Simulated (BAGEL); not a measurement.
# C3H3ClO (SMILES O=C/C=C\Cl): HF/def2-SVP (density fitting with qzvpp-jkfit)

What is the vertical ionisation energy of C3H3ClO at HF/def2-SVP (density fitting with qzvpp-jkfit)? 

The calculation is run with BAGEL 1.2.2.

## (1) Starting point

C3H3ClO has 8 atoms, charge 0, and is taken as a singlet. SMILES: `O=C/C=C\Cl`. The shape is that of a GFN2-xTB optimisation. This is one conformer, not always the lowest.

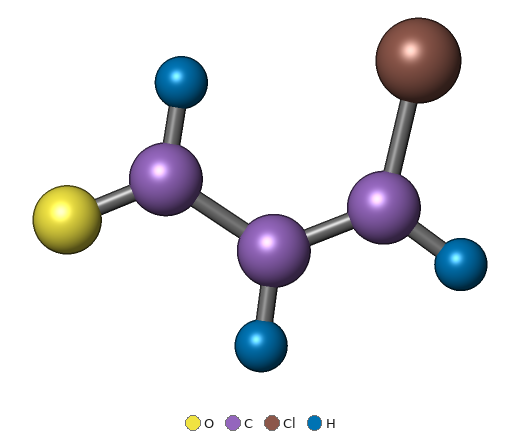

Viewed from a chosen angle; oxygen yellow, carbon purple, chlorine brown, hydrogen blue.

## (2) The energy at HF/def2-SVP (density fitting with qzvpp-jkfit)

calc.json reads:

```json
{ "bagel" : [

{
  "title" : "molecule",
  "basis" : "svp",
  "df_basis" : "qzvpp-jkfit",
  "angstrom" : true,
  "geometry" : [
    { "atom" : "O", "xyz" : [      -1.013500,      -0.728530,       2.017770 ] },
    { "atom" : "C", "xyz" : [      -0.639860,      -0.043050,       1.101120 ] },
    { "atom" : "C", "xyz" : [       0.138420,      -0.540450,      -0.032600 ] },
    { "atom" : "C", "xyz" : [       0.573560,       0.204960,      -1.049510 ] },
    { "atom" : "Cl", "xyz" : [       0.296660,       1.879840,      -1.209420 ] },
    { "atom" : "H", "xyz" : [      -0.869360,       1.036540,       1.059970 ] },
    { "atom" : "H", "xyz" : [       0.368120,      -1.596630,      -0.021600 ] },
    { "atom" : "H", "xyz" : [       1.145960,      -0.212680,      -1.865730 ] }
  ]
},

{ "title" : "hf" },

{ "title" : "print", "file" : "orbitals.molden", "orbitals" : true }

]}
```

Started as:

```
BAGEL_NUM_THREADS=1 BAGEL calc.json > calc.out
```

The program printed:

```text
* using 1 threads per process

  ===============================================================
  ===============================================================

  *** Geometry ***

  { "atom" : "O", "xyz" : [     -1.915237,     -1.376722,      3.813033 ] },
  { "atom" : "C", "xyz" : [     -1.209160,     -0.081353,      2.080815 ] },
  { "atom" : "C", "xyz" : [      0.261576,     -1.021302,     -0.061605 ] },
  { "atom" : "C", "xyz" : [      1.083871,      0.387318,     -1.983286 ] },
  { "atom" : "Cl", "xyz" : [      0.560606,      3.552383,     -2.285473 ] },
  { "atom" : "H", "xyz" : [     -1.642852,      1.958777,      2.003053 ] },
  { "atom" : "H", "xyz" : [      0.695646,     -3.017193,     -0.040818 ] },
  { "atom" : "H", "xyz" : [      2.165551,     -0.401907,     -3.525719 ] },

  Number of auxiliary basis functions:      484

  Since a DF basis is specified, we compute 2- and 3-index integrals:
    o Being stored without compression. Storage requirement is 0.031 GB

  Number of basis functions:       89
  Number of electrons      :       46

    * METHOD: MOLECULE                             0.61

  *** RHF ***

  === Nuclear Repulsion ===
   190.9276728930

      * DIIS with orbital gradients will be used.

  === RHF iteration (svp) ===
      0       -649.18301182          0.01612426           0.13
      1       -649.29476042          0.01254408           0.14
      2       -649.37861600          0.00200535           0.13
      3       -649.38236255          0.00078436           0.13
      4       -649.38294336          0.00027396           0.12
      5       -649.38307641          0.00011999           0.17
      6       -649.38310036          0.00006508           0.11
      7       -649.38310579          0.00001330           0.13
      8       -649.38310605          0.00000404           0.10
      9       -649.38310607          0.00000145           0.12
     10       -649.38310607          0.00000042           0.14
     11       -649.38310607          0.00000021           0.14
     12       -649.38310607          0.00000006           0.13
     13       -649.38310607          0.00000003           0.14
     14       -649.38310607          0.00000001           0.14
     15       -649.38310607          0.00000000           0.14
    * SCF iteration converged.

    * Permanent dipole moment:
           (   -0.598349,    -0.159545,     1.097295) a.u.

    * METHOD: HF                                   2.41

    * METHOD: PRINT                                0.02

  ===============================================================
```

Wall time 3.6 s (1 thread of Intel Xeon at 2.50GHz (Skylake/Cascade Lake), shared host).

## (3) The doublet cation at the same level

job.json reads:

```json
{ "bagel" : [

{
  "title" : "molecule",
  "basis" : "svp",
  "df_basis" : "qzvpp-jkfit",
  "angstrom" : true,
  "geometry" : [
    { "atom" : "O", "xyz" : [      -1.013500,      -0.728530,       2.017770 ] },
    { "atom" : "C", "xyz" : [      -0.639860,      -0.043050,       1.101120 ] },
    { "atom" : "C", "xyz" : [       0.138420,      -0.540450,      -0.032600 ] },
    { "atom" : "C", "xyz" : [       0.573560,       0.204960,      -1.049510 ] },
    { "atom" : "Cl", "xyz" : [       0.296660,       1.879840,      -1.209420 ] },
    { "atom" : "H", "xyz" : [      -0.869360,       1.036540,       1.059970 ] },
    { "atom" : "H", "xyz" : [       0.368120,      -1.596630,      -0.021600 ] },
    { "atom" : "H", "xyz" : [       1.145960,      -0.212680,      -1.865730 ] }
  ]
},

{ "title" : "uhf", "charge" : 1, "nopen" : 1 },

{ "title" : "print", "file" : "orbitals.molden", "orbitals" : true }

]}
```

Started as:

```
BAGEL_NUM_THREADS=1 BAGEL job.json > job.out
```

The program printed:

```text
* using 1 threads per process

  ===============================================================
  ===============================================================

  *** Geometry ***

  { "atom" : "O", "xyz" : [     -1.915237,     -1.376722,      3.813033 ] },
  { "atom" : "C", "xyz" : [     -1.209160,     -0.081353,      2.080815 ] },
  { "atom" : "C", "xyz" : [      0.261576,     -1.021302,     -0.061605 ] },
  { "atom" : "C", "xyz" : [      1.083871,      0.387318,     -1.983286 ] },
  { "atom" : "Cl", "xyz" : [      0.560606,      3.552383,     -2.285473 ] },
  { "atom" : "H", "xyz" : [     -1.642852,      1.958777,      2.003053 ] },
  { "atom" : "H", "xyz" : [      0.695646,     -3.017193,     -0.040818 ] },
  { "atom" : "H", "xyz" : [      2.165551,     -0.401907,     -3.525719 ] },

  Number of auxiliary basis functions:      484

  Since a DF basis is specified, we compute 2- and 3-index integrals:
    o Being stored without compression. Storage requirement is 0.031 GB

  Number of basis functions:       89
  Number of electrons      :       46

    * METHOD: MOLECULE                             0.97

  *** Open-shell HF ***

  === Nuclear Repulsion ===
   190.9276728930

      * DIIS with orbital gradients will be used.

  === UHF iteration (svp) ===
      0       -648.80380444          0.03439192           0.33
      1       -648.90825003          0.02939543           0.42
      2       -648.94870270          0.02440889           0.33
      3       -649.02974986          0.00172314           0.33
      4       -649.03213192          0.00086361           0.34
      5       -649.03332949          0.00054979           0.39
      6       -649.03495111          0.00040968           0.32
      7       -649.03663181          0.00036637           0.34
      8       -649.03828788          0.00031814           0.35
      9       -649.04000552          0.00026857           0.28
     10       -649.04096391          0.00015877           0.38
     11       -649.04110403          0.00007382           0.36
     12       -649.04112114          0.00002419           0.36
     13       -649.04112215          0.00001533           0.34
     14       -649.04112213          0.00000933           0.31
     15       -649.04112241          0.00000683           0.31
     16       -649.04112261          0.00000548           0.30
     17       -649.04112279          0.00000460           0.34
     18       -649.04112290          0.00000425           0.28
     19       -649.04112306          0.00000375           0.30
     20       -649.04112332          0.00000291           0.31
     21       -649.04112346          0.00000216           0.26
     22       -649.04112352          0.00000139           0.36
     23       -649.04112354          0.00000080           0.28
     24       -649.04112354          0.00000052           0.31
     25       -649.04112354          0.00000039           0.35
     26       -649.04112354          0.00000030           0.29
     27       -649.04112354          0.00000021           0.32
     28       -649.04112354          0.00000015           0.37
     29       -649.04112354          0.00000011           0.32
     30       -649.04112354          0.00000010           0.33
     31       -649.04112354          0.00000006           0.30
     32       -649.04112354          0.00000003           0.32
     33       -649.04112354          0.00000002           0.33
     34       -649.04112354          0.00000001           0.44
     35       -649.04112354          0.00000001           0.49
    * SCF iteration converged.

    * S^2 (UHF) is 0.9884

    * Permanent dipole moment:
           (   -0.829273,     0.498909,     1.241723) a.u.

    * METHOD: UHF                                 12.70

    * METHOD: PRINT                                0.02

  ===============================================================
```

Run time: 14 s. Hardware: 1 thread of Intel Xeon at 2.50GHz (Skylake/Cascade Lake), shared host.

## (4) What came out

At HF/def2-SVP (density fitting with qzvpp-jkfit):

| quantity | value |
| --- | --- |
| singlet C3H3ClO: total energy | -649.38311 Eh |
| singlet C3H3ClO: dipole moment | 3.20 D |
| singlet C3H3ClO: HOMO energy | -10.61 eV |
| singlet C3H3ClO: LUMO energy | 1.89 eV |
| singlet C3H3ClO: HOMO–LUMO gap | 12.50 eV |
| doublet cation: total energy | -649.04112 Eh |
| doublet cation: ⟨S²⟩ | 0.988 |
| vertical ionisation energy (to the doublet cation) | 9.306 eV |

In words: The vertical ionisation energy comes to 9.31 eV (215 kcal/mol). The negative HOMO energy of the first species, 10.61 eV, lies 1.30 eV above that difference. ⟨S²⟩ (doublet cation) is 0.99 where a pure doublet has 0.75: the reference is spin-contaminated.
